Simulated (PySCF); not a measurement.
C$_{4}$H$_{12}$N$_{2}$OSi

```xyz
20

N     2.3295    1.3144    0.9061
Si    1.6358    0.4081   -0.3814
N     2.6133   -1.0087   -0.5107
C    -0.0931   -0.1186    0.1974
C    -0.9163   -0.9446   -0.7944
C    -2.3654   -0.5460   -0.4708
C    -2.2021    0.6726    0.4601
O    -0.8544    1.0717    0.3789
H     1.7283    1.9831    1.3594
H     3.2508    1.7032    0.7904
H     1.4713    1.1509   -1.6485
H     2.3292   -1.7418   -1.1390
H     3.6116   -0.8910   -0.5553
H    -0.0590   -0.6588    1.1559
H    -0.6674   -0.6618   -1.8178
H    -0.7340   -2.0106   -0.6756
H    -2.9010   -1.3478    0.0357
H    -2.9159   -0.2800   -1.3720
H    -2.4447    0.3923    1.4972
H    -2.8215    1.5241    0.1716
```

Geometry: GFN2-xTB.

Level of theory: PBE0/pcSseg-1, SCF density, gas phase, non-relativistic in PySCF.

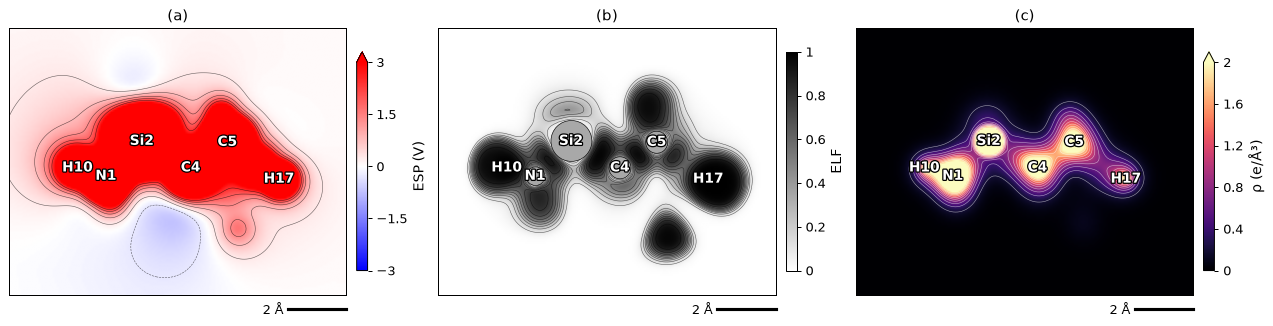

Figure 1. (a) electrostatic potential; (b) ELF; (c) total electron density on the plane of atoms N1, Si2 and C4. Grey discs cover the atomic cores in the ELF map.

**Describe what can be read from this map.**

- Atoms in the plane: N, Si, C and H.
- C–C (1.53 Å): ρ is about 1.6 e/Å³ halfway; the ELF peaks at about 0.95 between the atoms (a covalent bond).
- Si–N (1.72 Å): ρ is about 1.1 e/Å³ halfway; the ELF peaks at about 0.90 between the atoms: a shared but strongly polarised pair.
- C–Si (1.90 Å): ρ at the midpoint is about 0.97 e/Å³; the ELF peaks at about 1 between the atoms (localised, covalent bonding).
- N–H (1.01 Å): the density is about 2.8 e/Å³ at the midpoint; the ELF climbs to about 1 towards the hydrogen, as it does in any bond to H: a covalent bond by its length.
- In this plane, outside the dense part of the molecule, the potential is most negative (−0.7 V) near H14, which lies off the plane.

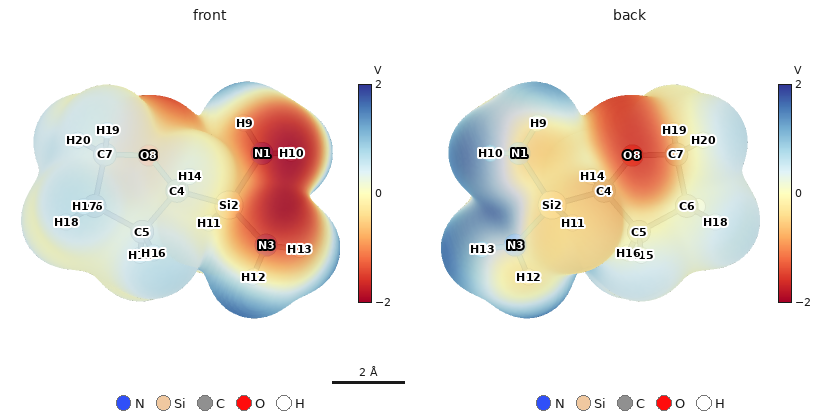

Figure 2. The molecular electrostatic potential painted on the density surface at 0.002 e/bohr³, seen from the front and from behind; the colour scale runs from red (negative) to blue (positive).

**Where is the surface potential most negative and most positive?**

The most negative region (about −1.9 V) lies over N1 and N3, the most positive (about +1.5 V) over H10, H12 and H13.

Time and hardware: the PBE0/pcSseg-1 NMR shielding run behind this (20 atoms in its input) needed 38 s (wall time) on one thread of Arm Neoverse V2, with a peak memory of 0.94 GiB. The host was shared with other jobs, which can slow a run.
